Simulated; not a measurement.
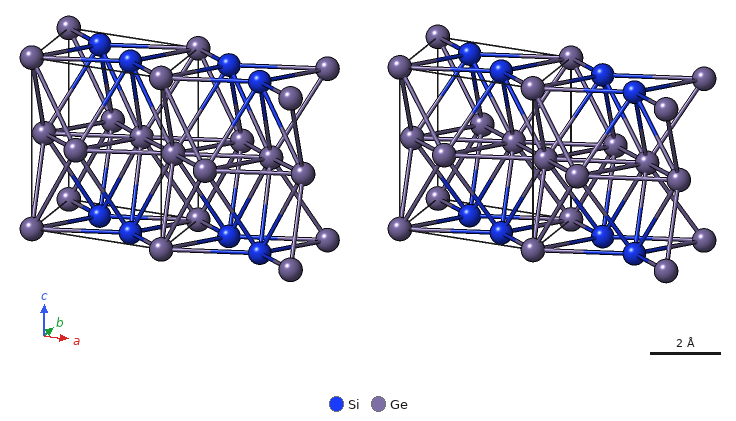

Two geometries of crystalline SiGe2 (a generated structure, set up in P-62m), drawn at one scale. One is the start of a relaxation, the other its converged end. Style: ball-and-stick. Shown: the cell of the calculation, repeated 2 × 1 × 1 with one cell outlined, slightly off an axis.

Theory: DFT PBE, scalar-relativistic, plane waves, PAW. Set-up: plane-wave cutoff 420 eV; k-point mesh 12 × 12 × 8; occupations gaussian; smearing width 0.1 eV; no spin polarisation; cell and atoms relaxed; force threshold 0.01 eV/Å; at most 80 steps.

Q: Which geometry has the lower energy?

A: The left one is the relaxed one. Over 7 accepted moves (10 points after the start) the energy falls by 11.0 meV per atom. Largest force component: 0.23 eV/Å at the start, 0.00085 eV/Å at the end. Pressure: −0.02 GPa at the start and 0.02 GPa at the end. The line search rejected the trial steps at points 4, 6 of the run, counted from 0. At 1 point the geometry stayed and the basis and grid were re-selected for the new cell (energy shift of 0.1 meV per atom at most each time). The largest moves relative to the cell, 0.030 Å, are those of Ge atoms. Si stays in place. The volume changes by +0.1 %, with a = b 5.142 → 4.996 Å (−2.8 %), c 4.697 → 4.980 Å (+6.0 %). Near-neighbour distances that change, for instance: Ge–Ge 2.969 → 2.859 Å, Ge–Ge 2.907 → 3.012 Å, Ge–Si 2.969 → 2.885 Å, Ge–Si 2.907 → 2.988 Å. The space group stays P-62m (No. 189). The run took 7.1 min on 1 thread of Arm Neoverse V1, with other jobs on the host, peak memory 0.55 GiB.
